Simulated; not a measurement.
# How the atoms of MoSeS vibrate

A single layer of MoSeS with a hexagonal cell, 3.2 Å from its lowest to its highest nuclei. Drawn are two of the zone-centre modes. The arrows give direction and relative size of each atom's displacement. Modes computed with PBEsol by linear response (a plane-wave cutoff of 420 eV and 12 × 12 × 1 k-points).

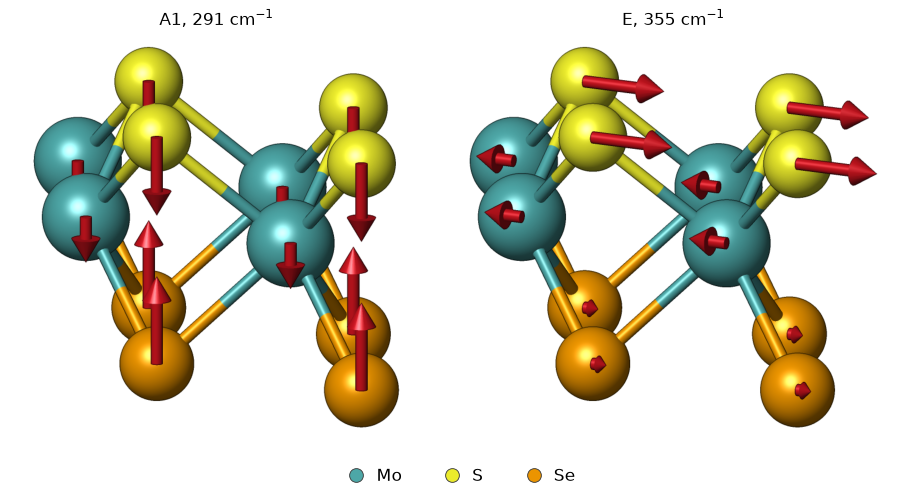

The A1 mode at 291 cm⁻¹: Se has 60 % of the kinetic energy. The E mode at 355 cm⁻¹ is twofold, so the motion can also point elsewhere; in it S has 57 % of the kinetic energy.

Run time: 63 s on 4 threads of Arm Neoverse V1, shared host (DFPT phonons, PBEsol, MoSeS, 3 atoms, k-mesh 12×12×1, cutoff 420 eV).
